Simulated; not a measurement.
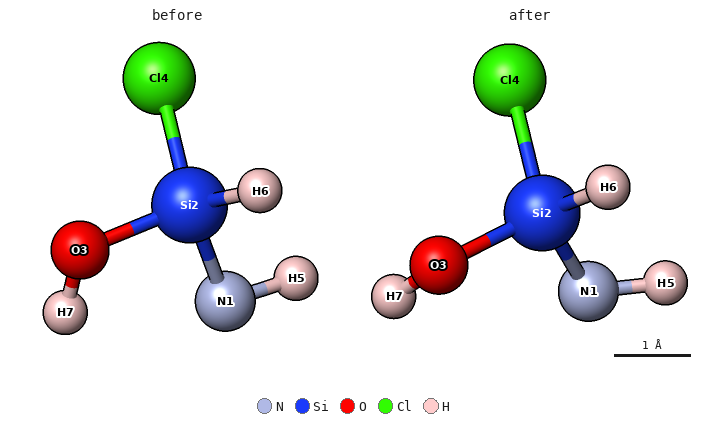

The structure of SiNH$_{3}$OCl (multiplicity 2) (coarse preliminary run) before (left) and after (right) a relaxation, at one scale.

A ball-and-stick model, seen at a tilt.

The start comes from a force field.

These are results of an electronic-structure code, UKS PBE-D4/def2-SVP, not measurements. (force threshold 0.03 eV/Å; at most 200 steps)

Question: Describe what moved and what it gained.

Answer: The atom that moves furthest after the best rigid fit is H7 (0.39 Å). By element the largest moves are H 0.39 Å, N 0.31 Å, O 0.31 Å, Si 0.10 Å, Cl 0.09 Å. Some distances before and after: Si2–Cl4 1.975 → 2.092 Å, N1–Si2 1.705 → 1.755 Å, N1–H5 1.084 → 1.038 Å, Si2–O3 1.624 → 1.662 Å. Bond angles that change, for instance: N1–Si2–Cl4 112.8° → 101.5°, N1–Si2–O3 97.8° → 109.2°, O3–Si2–H6 113.4° → 105.3°. Among other motions, groups turn about Si2–O3 by about 40°, N1–Si2 by about 30°. The energy falls by 0.486 eV in 9 accepted moves (10 points after the start). The largest force component goes from 2.2 to 0.0076 eV/Å. The line search rejected the trial step at point 6 of the run, counted from 0. The run took roughly 40 core-seconds on a shared host.
